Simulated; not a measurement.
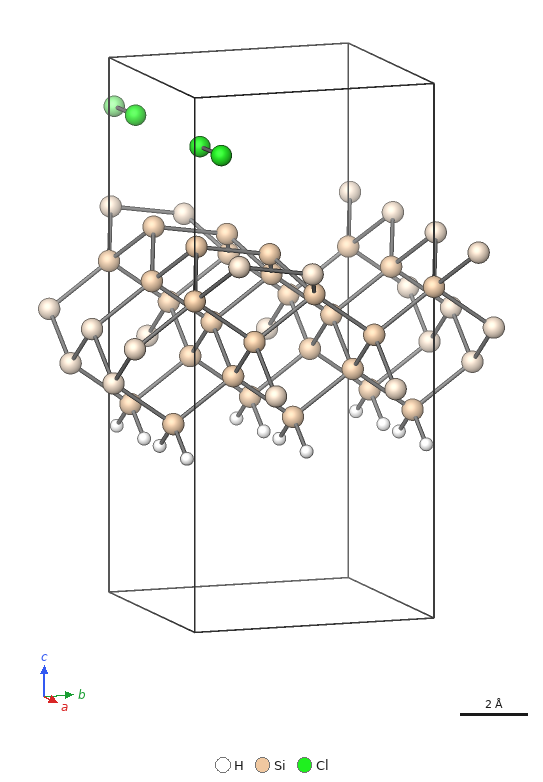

**Figure 1.** The input geometry (ball-and-stick view of the cell of the calculation, with the vacuum cut short, seen slightly off an axis; neighbours outside the cell are drawn fainter). An atom can appear more than once, as a periodic image.

## Si₁₀H₄Cl: geometry relaxation (part 1 of 4)

The run: geometry relaxation of Si₁₀H₄Cl (slab, 30 atoms in the cell). Method and program: DFT LDA, scalar-relativistic, plane waves, PAW, PAW set soft_1, no spin polarisation.

The input holds or restrains some coordinates. Forces given for the steps count only the free coordinates. It belongs to a series of runs on one base structure; here: end point A relaxed.

**What the program printed**
```
Warning: [file] the record states the generating functional pbe (its physics header spells it `PBE`), which answers neither for hamiltonian.xc's functional nor for the lda family's — results may be inconsistent (PPs are generated against a specific XC)
Warning: [file] the record states the generating functional pbe (its physics header spells it `PBE`), which answers neither for hamiltonian.xc's functional nor for the lda family's — results may be inconsistent (PPs are generated against a specific XC)
Warning: [file] the record states the generating functional pbe (its physics header spells it `PBE`), which answers neither for hamiltonian.xc's functional nor for the lda family's — results may be inconsistent (PPs are generated against a specific XC)
Engine: dft, aarch64-unknown-linux-gnu
Pseudopotentials: kind: paw
Pseudopotential: H, paw, valence charge 1, recommended cutoff 420 eV (normal), [file]
Pseudopotential: Si, paw, valence charge 4, recommended cutoff 420 eV (normal), [file]
Pseudopotential: Cl, paw, valence charge 7, recommended cutoff 420 eV (normal), [file]
Functional definition: SPW92
  exchange = slater_x
  correlation = pw_c
Crystal: 30 atoms, lattice volume = 1135.493 Å³
Basis set: ecut = 420 eV, 22197 PW (Γ)
Bands: 81, of which v1, the nominal top of the filled ones, is band 51 counted from 1 (50 counted from 0)
Symmetry: 1 space group operations
Space group: P1 (ITA 1), of the structure as read, at distance tolerance 1.0e-4 Å
k-points: 4
Non-local potential: H, projectors of the file, l = 0: 2, l = 1: 1
Non-local potential: Si, projectors of the file, l = 0: 2, l = 1: 2, l = 2: 1
Non-local potential: Cl, projectors of the file, l = 0: 2, l = 1: 2, l = 2: 1
PAW form: soft (Blöchl's): semilocal exchange-correlation on the pseudo side does not see the compensation charge
PAW frozen core: Si, regenerated for the run's functional, and the local potential with it (the file was generated under x = pbe(κ = 0.804, μ = 0.2195149727645171), c = pbe(β = 0.06672455060314922))
PAW frozen core: Cl, regenerated for the run's functional, and the local potential with it (the file was generated under x = pbe(κ = 0.804, μ = 0.2195149727645171), c = pbe(β = 0.06672455060314922))
PAW one-centre angular grid: H, 110 points (default); XC on 64 Gauss nodes
PAW one-centre angular grid: Si, 110 points (default); XC on 64 Gauss nodes
PAW one-centre angular grid: Cl, 110 points (default); XC on 64 Gauss nodes
Initial density: superposition of atomic densities (neutral atoms: chi_scale 0, normalization atom)
Initial wavefunctions: pseudopotential atomic-orbital guess
Functional: x = slater, c = lda
SCF iter   1: F=—  HF=-14382.528929 eV  |F-HF|=—  |Δ(HF+E_count)|=         —  Δρ=3.76e-2  dr2=2.00e1  ethr=3.10e-3  ⟨swp⟩=9.2  Hψ=2115  notcnv=0  defer=46
preconditioner: auto → LDOS  [metal: Δε(μ)=0.030 eV  Ē_g=8.422 eV  σ=0.050 eV  W_gap=0.33  n_scr=110 (ndim 8)  ℏωp=11.0 eV  f_vac=0.443  D(μ)=11.54/eV (n_scr^D=56)  β→1.0]
SCF iter   2: F=—  HF=-14377.382280 eV  |F-HF|=—  |Δ(HF+E_count)|=    5.15e0  Δρ=1.30e-2  dr2=4.38e0  ethr=3.10e-3  ⟨swp⟩=4.2  Hψ=715  notcnv=0  defer=90
SCF iter   3: F=—  HF=-14376.597608 eV  |F-HF|=—  |Δ(HF+E_count)|=   7.85e-1  Δρ=4.73e-3  dr2=1.16e0  ethr=3.10e-3  ⟨swp⟩=4.2  Hψ=675  notcnv=0  defer=89
SCF iter   4: F=—  HF=-14376.408343 eV  |F-HF|=—  |Δ(HF+E_count)|=   1.89e-1  Δρ=1.96e-3  dr2=3.30e-1  ethr=1.14e-3  ⟨swp⟩=3.0  Hψ=391  notcnv=0  defer=89
SCF iter   5: F=—  HF=-14376.374059 eV  |F-HF|=—  |Δ(HF+E_count)|=   3.43e-2  Δρ=1.10e-3  dr2=7.90e-2  ethr=3.23e-4  ⟨swp⟩=2.2  Hψ=346  notcnv=0  defer=90
SCF iter   6: F=—  HF=-14376.364078 eV  |F-HF|=—  |Δ(HF+E_count)|=   9.98e-3  Δρ=5.21e-4  dr2=9.72e-3  ethr=7.75e-5  ⟨swp⟩=2.0  Hψ=376  notcnv=0  defer=90
SCF iter   7: F=—  HF=-14376.363179 eV  |F-HF|=—  |Δ(HF+E_count)|=   8.98e-4  Δρ=3.03e-4  dr2=4.31e-3  ethr=9.53e-6  ⟨swp⟩=2.0  Hψ=416  notcnv=0  defer=90
SCF iter   8: F=—  HF=-14376.362709 eV  |F-HF|=—  |Δ(HF+E_count)|=   4.70e-4  Δρ=1.58e-4  dr2=1.21e-3  ethr=4.23e-6  ⟨swp⟩=2.5  Hψ=391  notcnv=0  defer=90
SCF iter   9: F=—  HF=-14376.362561 eV  |F-HF|=—  |Δ(HF+E_count)|=   1.49e-4  Δρ=7.56e-5  dr2=2.12e-4  ethr=1.18e-6  ⟨swp⟩=2.2  Hψ=344  notcnv=0  defer=90
SCF iter  10: F=—  HF=-14376.362537 eV  |F-HF|=—  |Δ(HF+E_count)|=   2.40e-5  Δρ=3.97e-5  dr2=5.73e-5  ethr=2.08e-7  ⟨swp⟩=2.0  Hψ=334  notcnv=0  defer=90
SCF iter  11: F=-14376.362522 eV  HF=-14376.362531 eV  |F-HF|=9.13e-6  |Δ(HF+E_count)|=   5.53e-6  Δρ=2.00e-5  dr2=1.21e-5  ethr=2.21e-8  ⟨swp⟩=13.5  Hψ=2899  notcnv=0
SCF 1 converged in 11 iterations: F = -14376.362522 eV  dr2 = 1.21e-5
  greatest PAW one-centre occupation: 0.906 electrons in one spin orbital (limit 2), on the Cl atom at site 29 (counted from 0), in its partial waves of l = 0
relax step   1: F+E_penalty+E_count = -14376.36252189 eV  Δ(F+E_penalty+E_count) = +0.000e0 eV  max|allowed force component| = 1.525e0 eV/Å  Δτ_max = 0.0000 Å  (11 SCF iters, dr2 threshold 2.25e-5 eV, accepted)
Initial density: handed on by an earlier stage of this run
Initial wavefunctions: those handed on with the density
iter 1 solved again at ethr=4.02e-4 eV; its pass at ethr=3.10e-3 eV (dr2=4.10e-1 eV) is discarded
SCF iter   1: F=—  HF=-14377.132345 eV  |F-HF|=—  |Δ(HF+E_count)|=         —  Δρ=5.17e-3  dr2=4.40e-1  ethr=4.02e-4  ⟨swp⟩=1.2  Hψ=1382  notcnv=0  defer=91
preconditioner: auto → LDOS  [insulator: Δε(μ)=0.090 eV  Ē_g=8.230 eV  σ=0.050 eV  W_gap=0.80  n_scr=110 (ndim 8)  ℏωp=11.0 eV  f_vac=0.476  D(μ)=6.29/eV (n_scr^D=18)  ε∞_Penn≈2.8  β→1.0]
SCF iter   2: F=—  HF=-14377.067791 eV  |F-HF|=—  |Δ(HF+E_count)|=   6.46e-2  Δρ=2.22e-3  dr2=1.55e-1  ethr=4.02e-4  ⟨swp⟩=3.0  Hψ=489  notcnv=0  defer=91
SCF iter   3: F=—  HF=-14377.041842 eV  |F-HF|=—  |Δ(HF+E_count)|=   2.59e-2  Δρ=8.94e-4  dr2=3.19e-2  ethr=1.52e-4  ⟨swp⟩=3.0  Hψ=539  notcnv=0  defer=92
SCF iter   4: F=—  HF=-14377.036379 eV  |F-HF|=—  |Δ(HF+E_count)|=   5.46e-3  Δρ=3.71e-4  dr2=4.70e-3  ethr=3.13e-5  ⟨swp⟩=2.0  Hψ=360  notcnv=0  defer=92
SCF iter   5: F=—  HF=-14377.035712 eV  |F-HF|=—  |Δ(HF+E_count)|=   6.67e-4  Δρ=2.00e-4  dr2=1.58e-3  ethr=4.61e-6  ⟨swp⟩=2.2  Hψ=401  notcnv=0  defer=91
SCF iter   6: F=—  HF=-14377.035493 eV  |F-HF|=—  |Δ(HF+E_count)|=   2.19e-4  Δρ=1.10e-4  dr2=4.70e-4  ethr=1.55e-6  ⟨swp⟩=2.0  Hψ=352  notcnv=0  defer=91
SCF iter   7: F=—  HF=-14377.035436 eV  |F-HF|=—  |Δ(HF+E_count)|=   5.73e-5  Δρ=5.46e-5  dr2=1.25e-4  ethr=4.61e-7  ⟨swp⟩=2.2  Hψ=400  notcnv=0  defer=91
SCF iter   8: F=-14377.035403 eV  HF=-14377.035421 eV  |F-HF|=1.87e-5  |Δ(HF+E_count)|=   1.44e-5  Δρ=2.40e-5  dr2=2.34e-5  ethr=9.80e-8  ⟨swp⟩=12.0  Hψ=2723  notcnv=0
SCF 2 converged in 8 iterations: F = -14377.035403 eV  dr2 = 2.34e-5
  greatest PAW one-centre occupation: 0.907 electrons in one spin orbital (limit 2), on the Cl atom at site 29 (counted from 0), in its partial waves of l = 0
relax step   2: F+E_penalty+E_count = -14377.03540261 eV  Δ(F+E_penalty+E_count) = -6.729e-1 eV  max|allowed force component| = 5.776e-1 eV/Å  Δτ_max = 0.1949 Å  (8 SCF iters, dr2 threshold 1.00e-4 eV, accepted)
[...]
preconditioner: auto → LDOS  [insulator: Δε(μ)=0.066 eV  Ē_g=8.226 eV  σ=0.050 eV  W_gap=0.65  n_scr=110 (ndim 8)  ℏωp=11.0 eV  f_vac=0.478  D(μ)=9.09/eV (n_scr^D=38)  ε∞_Penn≈2.8  β→1.0]
  greatest PAW one-centre occupation: 0.908 electrons in one spin orbital (limit 2), on the Cl atom at site 29 (counted from 0), in its partial waves of l = 0
relax step   3: F+E_penalty+E_count = -14377.29227284 eV  Δ(F+E_penalty+E_count) = -2.569e-1 eV  max|allowed force component| = 7.447e-1 eV/Å  Δτ_max = 0.1951 Å  (7 SCF iters, dr2 threshold 2.08e-5 eV, accepted)
preconditioner: auto → LDOS  [insulator: Δε(μ)=0.079 eV  Ē_g=8.209 eV  σ=0.050 eV  W_gap=0.73  n_scr=110 (ndim 8)  ℏωp=11.0 eV  f_vac=0.479  D(μ)=8.52/eV (n_scr^D=30)  ε∞_Penn≈2.8  β→1.0]
  greatest PAW one-centre occupation: 0.910 electrons in one spin orbital (limit 2), on the Cl atom at site 29 (counted from 0), in its partial waves of l = 0
relax step   4: F+E_penalty+E_count = -14377.50670979 eV  Δ(F+E_penalty+E_count) = -2.144e-1 eV  max|allowed force component| = 9.565e-1 eV/Å  Δτ_max = 0.1952 Å  (6 SCF iters, dr2 threshold 7.95e-5 eV, accepted)
preconditioner: auto → LDOS  [insulator: Δε(μ)=0.078 eV  Ē_g=8.196 eV  σ=0.050 eV  W_gap=0.73  n_scr=110 (ndim 8)  ℏωp=11.0 eV  f_vac=0.481  D(μ)=7.89/eV (n_scr^D=26)  ε∞_Penn≈2.8  β→1.0]
  greatest PAW one-centre occupation: 0.912 electrons in one spin orbital (limit 2), on the Cl atom at site 29 (counted from 0), in its partial waves of l = 0
relax step   5: F+E_penalty+E_count = -14377.74191913 eV  Δ(F+E_penalty+E_count) = -2.352e-1 eV  max|allowed force component| = 1.102e0 eV/Å  Δτ_max = 0.1951 Å  (7 SCF iters, dr2 threshold 1.00e-4 eV, accepted)
preconditioner: auto → LDOS  [insulator: Δε(μ)=0.069 eV  Ē_g=8.186 eV  σ=0.050 eV  W_gap=0.66  n_scr=110 (ndim 8)  ℏωp=11.0 eV  f_vac=0.483  D(μ)=9.52/eV (n_scr^D=38)  ε∞_Penn≈2.8  β→1.0]
  greatest PAW one-centre occupation: 0.914 electrons in one spin orbital (limit 2), on the Cl atom at site 29 (counted from 0), in its partial waves of l = 0
relax step   6: F+E_penalty+E_count = -14377.99413405 eV  Δ(F+E_penalty+E_count) = -2.522e-1 eV  max|allowed force component| = 1.109e0 eV/Å  Δτ_max = 0.1949 Å  (7 SCF iters, dr2 threshold 1.00e-4 eV, accepted)
preconditioner: auto → LDOS  [metal: Δε(μ)=0.008 eV  Ē_g=8.191 eV  σ=0.050 eV  W_gap=0.09  n_scr=110 (ndim 8)  ℏωp=11.0 eV  f_vac=0.485  D(μ)=12.11/eV (n_scr^D=56)  β→1.0]
  greatest PAW one-centre occupation: 0.915 electrons in one spin orbital (limit 2), on the Cl atom at site 29 (counted from 0), in its partial waves of l = 0
relax step   7: F+E_penalty+E_count = -14378.26093055 eV  Δ(F+E_penalty+E_count) = -2.668e-1 eV  max|allowed force component| = 1.352e0 eV/Å  Δτ_max = 0.1948 Å  (7 SCF iters, dr2 threshold 1.00e-4 eV, accepted)
preconditioner: auto → LDOS  [insulator: Δε(μ)=0.130 eV  Ē_g=8.200 eV  σ=0.050 eV  W_gap=0.93  n_scr=110 (ndim 8)  ℏωp=11.0 eV  f_vac=0.488  D(μ)=2.07/eV (n_scr^D=2)  ε∞_Penn≈2.8  β→1.0]
relax step   8: F+E_penalty+E_count = -14378.64552273 eV  Δ(F+E_penalty+E_count) = -3.846e-1 eV  max|allowed force component| = 1.876e0 eV/Å  Δτ_max = 0.1975 Å  (7 SCF iters, dr2 threshold 1.00e-4 eV, accepted)
preconditioner: auto → Resta (q_TF=auto, 1.826 Å⁻¹)  ε∞=2.8  [insulator: Δε(μ)=0.212 eV  Ē_g=8.216 eV  σ=0.050 eV  W_gap=1.00  n_scr=110 (ndim 8)  ℏωp=11.0 eV  f_vac=0.489  D(μ)=0.13/eV (n_scr^D=0)  ε∞_Penn≈2.8  vacuum switching on, ρ_ref=4.9e-3 e/Å³]
relax step   9: F+E_penalty+E_count = -14379.23583981 eV  Δ(F+E_penalty+E_count) = -5.903e-1 eV  max|allowed force component| = 2.111e0 eV/Å  Δτ_max = 0.1996 Å  (6 SCF iters, dr2 threshold 1.00e-4 eV, accepted)
preconditioner: auto → Resta (q_TF=auto, 1.826 Å⁻¹)  ε∞=2.8  [insulator: Δε(μ)=0.244 eV  Ē_g=8.250 eV  σ=0.050 eV  W_gap=1.00  n_scr=110 (ndim 8)  ℏωp=11.0 eV  f_vac=0.490  D(μ)=0.03/eV (n_scr^D=0)  ε∞_Penn≈2.8  vacuum switching on, ρ_ref=4.9e-3 e/Å³]
relax step  10: F+E_penalty+E_count = -14380.01540012 eV  Δ(F+E_penalty+E_count) = -7.796e-1 eV  max|allowed force component| = 1.933e0 eV/Å  Δτ_max = 0.1989 Å  (6 SCF iters, dr2 threshold 1.00e-4 eV, accepted)
preconditioner: auto → Resta (q_TF=auto, 1.826 Å⁻¹)  ε∞=2.8  [insulator: Δε(μ)=0.252 eV  Ē_g=8.320 eV  σ=0.050 eV  W_gap=1.00  n_scr=110 (ndim 8)  ℏωp=11.0 eV  f_vac=0.491  D(μ)=0.02/eV (n_scr^D=0)  ε∞_Penn≈2.8  vacuum switching on, ρ_ref=5.0e-3 e/Å³]
  greatest PAW one-centre occupation: 0.904 electrons in one spin orbital (limit 2), on the Cl atom at site 29 (counted from 0), in its partial waves of l = 0
relax step  11: F+E_penalty+E_count = -14380.80710653 eV  Δ(F+E_penalty+E_count) = -7.917e-1 eV  max|allowed force component| = 2.143e0 eV/Å  Δτ_max = 0.1949 Å  (6 SCF iters, dr2 threshold 1.00e-4 eV, accepted)
preconditioner: auto → Resta (q_TF=auto, 1.826 Å⁻¹)  ε∞=2.8  [insulator: Δε(μ)=0.237 eV  Ē_g=8.199 eV  σ=0.050 eV  W_gap=1.00  n_scr=110 (ndim 8)  ℏωp=10.9 eV  f_vac=0.492  D(μ)=0.04/eV (n_scr^D=0)  ε∞_Penn≈2.8  vacuum switching on, ρ_ref=4.9e-3 e/Å³]
  greatest PAW one-centre occupation: 0.901 electrons in one spin orbital (limit 2), on the Cl atom at site 29 (counted from 0), in its partial waves of l = 0
relax step  12: F+E_penalty+E_count = -14381.37913891 eV  Δ(F+E_penalty+E_count) = -5.720e-1 eV  max|allowed force component| = 1.138e0 eV/Å  Δτ_max = 0.1950 Å  (6 SCF iters, dr2 threshold 1.00e-4 eV, accepted)
preconditioner: auto → Resta (q_TF=auto, 1.826 Å⁻¹)  ε∞=2.7  [insulator: Δε(μ)=0.277 eV  Ē_g=8.253 eV  σ=0.050 eV  W_gap=1.00  n_scr=110 (ndim 8)  ℏωp=10.9 eV  f_vac=0.493  D(μ)=0.01/eV (n_scr^D=0)  ε∞_Penn≈2.7  vacuum switching on, ρ_ref=4.9e-3 e/Å³]
  greatest PAW one-centre occupation: 0.900 electrons in one spin orbital (limit 2), on the Cl atom at site 29 (counted from 0), in its partial waves of l = 0
relax step  13: F+E_penalty+E_count = -14381.66610315 eV  Δ(F+E_penalty+E_count) = -2.870e-1 eV  max|allowed force component| = 7.237e-1 eV/Å  Δτ_max = 0.1948 Å  (5 SCF iters, dr2 threshold 1.00e-4 eV, accepted)
preconditioner: auto → Resta (q_TF=auto, 1.826 Å⁻¹)  ε∞=2.7  [insulator: Δε(μ)=0.291 eV  Ē_g=8.271 eV  σ=0.050 eV  W_gap=1.00  n_scr=110 (ndim 8)  ℏωp=10.9 eV  f_vac=0.494  D(μ)=0.00/eV (n_scr^D=0)  ε∞_Penn≈2.7  vacuum switching on, ρ_ref=5.0e-3 e/Å³]
  greatest PAW one-centre occupation: 0.899 electrons in one spin orbital (limit 2), on the Cl atom at site 29 (counted from 0), in its partial waves of l = 0
relax step  14: F+E_penalty+E_count = -14381.86369514 eV  Δ(F+E_penalty+E_count) = -1.976e-1 eV  max|allowed force component| = 4.926e-1 eV/Å  Δτ_max = 0.1949 Å  (5 SCF iters, dr2 threshold 1.00e-4 eV, accepted)
preconditioner: auto → Resta (q_TF=auto, 1.826 Å⁻¹)  ε∞=2.7  [insulator: Δε(μ)=0.281 eV  Ē_g=8.282 eV  σ=0.050 eV  W_gap=1.00  n_scr=110 (ndim 8)  ℏωp=10.9 eV  f_vac=0.494  D(μ)=0.00/eV (n_scr^D=0)  ε∞_Penn≈2.7  vacuum switching on, ρ_ref=5.0e-3 e/Å³]
relax step  15: F+E_penalty+E_count = -14381.99291121 eV  Δ(F+E_penalty+E_count) = -1.292e-1 eV  max|allowed force component| = 3.251e-1 eV/Å  Δτ_max = 0.1949 Å  (5 SCF iters, dr2 threshold 9.82e-5 eV, accepted)
preconditioner: auto → Resta (q_TF=auto, 1.826 Å⁻¹)  ε∞=2.7  [insulator: Δε(μ)=0.280 eV  Ē_g=8.298 eV  σ=0.050 eV  W_gap=1.00  n_scr=110 (ndim 8)  ℏωp=10.9 eV  f_vac=0.494  D(μ)=0.00/eV (n_scr^D=0)  ε∞_Penn≈2.7  vacuum switching on, ρ_ref=5.0e-3 e/Å³]
  greatest PAW one-centre occupation: 0.898 electrons in one spin orbital (limit 2), on the Cl atom at site 29 (counted from 0), in its partial waves of l = 0
relax step  16: F+E_penalty+E_count = -14382.07874187 eV  Δ(F+E_penalty+E_count) = -8.583e-2 eV  max|allowed force component| = 2.096e-1 eV/Å  Δτ_max = 0.2000 Å  (5 SCF iters, dr2 threshold 4.60e-5 eV, accepted)
preconditioner: auto → Resta (q_TF=auto, 1.826 Å⁻¹)  ε∞=2.7  [insulator: Δε(μ)=0.281 eV  Ē_g=8.298 eV  σ=0.050 eV  W_gap=1.00  n_scr=110 (ndim 8)  ℏωp=10.9 eV  f_vac=0.494  D(μ)=0.00/eV (n_scr^D=0)  ε∞_Penn≈2.7  vacuum switching on, ρ_ref=5.0e-3 e/Å³]
relax step  17: F+E_penalty+E_count = -14382.12884934 eV  Δ(F+E_penalty+E_count) = -5.011e-2 eV  max|allowed force component| = 1.042e-1 eV/Å  Δτ_max = 0.2000 Å  (6 SCF iters, dr2 threshold 1.83e-5 eV, accepted)
preconditioner: auto → Resta (q_TF=auto, 1.826 Å⁻¹)  ε∞=2.7  [insulator: Δε(μ)=0.273 eV  Ē_g=8.300 eV  σ=0.050 eV  W_gap=1.00  n_scr=110 (ndim 8)  ℏωp=10.9 eV  f_vac=0.493  D(μ)=0.01/eV (n_scr^D=0)  ε∞_Penn≈2.7  vacuum switching on, ρ_ref=5.0e-3 e/Å³]
  greatest PAW one-centre occupation: 0.898 electrons in one spin orbital (limit 2), on the Cl atom at site 28 (counted from 0), in its partial waves of l = 0
relax step  18: F+E_penalty+E_count = -14382.14639363 eV  Δ(F+E_penalty+E_count) = -1.754e-2 eV  max|allowed force component| = 1.150e-1 eV/Å  Δτ_max = 0.1936 Å  (6 SCF iters, dr2 threshold 2.68e-6 eV, accepted)
preconditioner: auto → Resta (q_TF=auto, 1.826 Å⁻¹)  ε∞=2.7  [insulator: Δε(μ)=0.278 eV  Ē_g=8.303 eV  σ=0.050 eV  W_gap=1.00  n_scr=110 (ndim 8)  ℏωp=10.9 eV  f_vac=0.493  D(μ)=0.00/eV (n_scr^D=0)  ε∞_Penn≈2.7  vacuum switching on, ρ_ref=5.0e-3 e/Å³]
relax step  19: F+E_penalty+E_count = -14382.14718949 eV  Δ(F+E_penalty+E_count) = -7.959e-4 eV  max|allowed force component| = 1.197e-2 eV/Å  Δτ_max = 0.0222 Å  (5 SCF iters, dr2 threshold 3.27e-6 eV, accepted)
preconditioner: auto → Resta (q_TF=auto, 1.826 Å⁻¹)  ε∞=2.7  [insulator: Δε(μ)=0.277 eV  Ē_g=8.304 eV  σ=0.050 eV  W_gap=1.00  n_scr=110 (ndim 8)  ℏωp=10.9 eV  f_vac=0.493  D(μ)=0.01/eV (n_scr^D=0)  ε∞_Penn≈2.7  vacuum switching on, ρ_ref=5.0e-3 e/Å³]
relax step  20: F+E_penalty+E_count = -14382.14719054 eV  Δ(F+E_penalty+E_count) = -1.043e-6 eV  max|allowed force component| = 1.184e-2 eV/Å  Δτ_max = 0.0000 Å  (3 SCF iters, accepted)
```

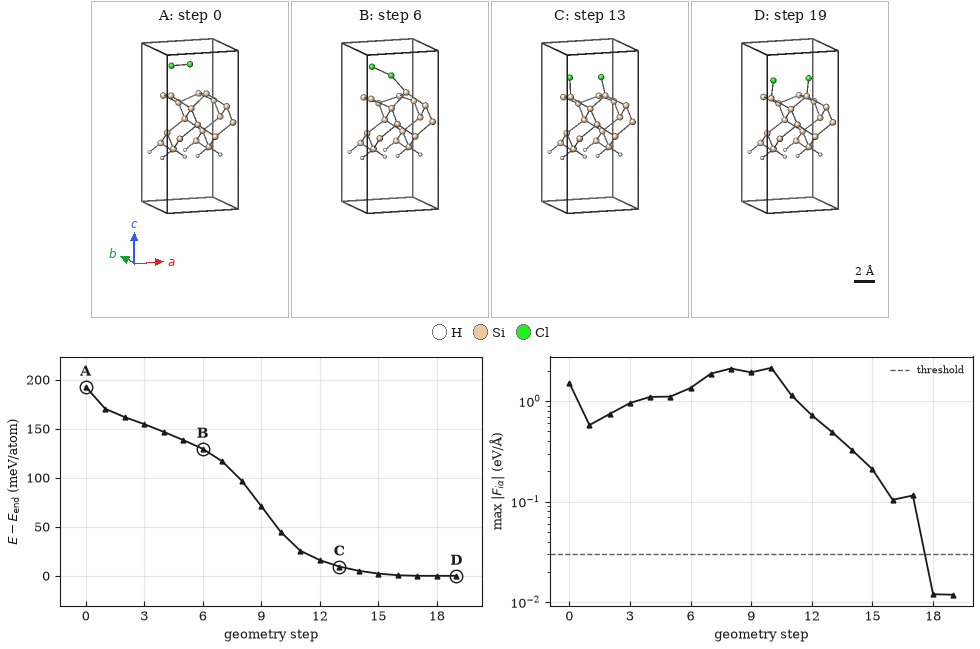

**Figure 2.** Frames of the restrained relaxation (ball-and-stick view of the cell of the calculation, with the vacuum cut short (origin shifted), seen slightly off an axis) above the curves, on which the letters mark them (the first geometry is step 0 here and step 1 in the log).

Cost: the LDA relaxation behind this (30 atoms in its input) needed 3.4 min on 2 threads of Arm Neoverse V1, with a peak memory of 1.4 GiB. Launch command: `dft run input.yaml --threads 2 --pin off --max-ram 5120MiB --backend cpu --events-out ev --progress --plain --runs-dir out`. The host was shared with other jobs. The program was a development build.
